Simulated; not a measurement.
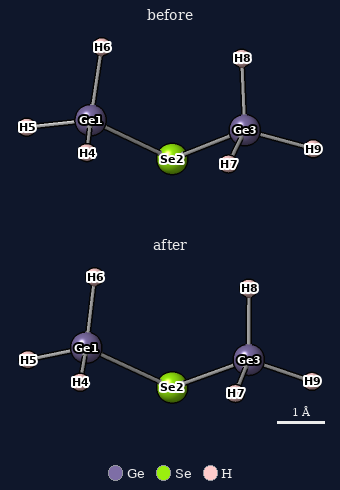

The structure of Ge2H6Se (coarse preliminary run) before (top) and after (bottom) a relaxation, at one scale.

A ball-and-stick model, seen at a tilt.

The start comes from a force field.

The calculation used RKS PBE-D4/def2-SVP. Settings: force threshold 0.03 eV/Å; at most 200 steps.

Question: Summarise the run.

Answer: H8 moves most after the best rigid fit: 0.16 Å. Largest moves by element: H 0.16 Å, Ge 0.11 Å, Se 0.06 Å. Some distances before and after: Ge1–Se2 2.307 → 2.378 Å, Ge1–H6 1.619 → 1.552 Å, Ge3–H7 1.499 → 1.552 Å, Ge3–H9 1.600 → 1.548 Å. Bond angles that change, for instance: Se2–Ge1–H5 113.0° → 105.7°, Ge1–Se2–Ge3 90.9° → 95.2°, H7–Ge3–H8 113.1° → 109.4°. The energy falls by 0.161 eV in 4 geometry steps. Largest force component: 1.7 eV/Å at the start, 0.012 eV/Å at the end.

Timing: a run of the calculation behind this (9 atoms in its input) took 6 s (wall time) on 4 threads of Arm Neoverse V2. The host was shared, so the time is rough. The program was a development build.
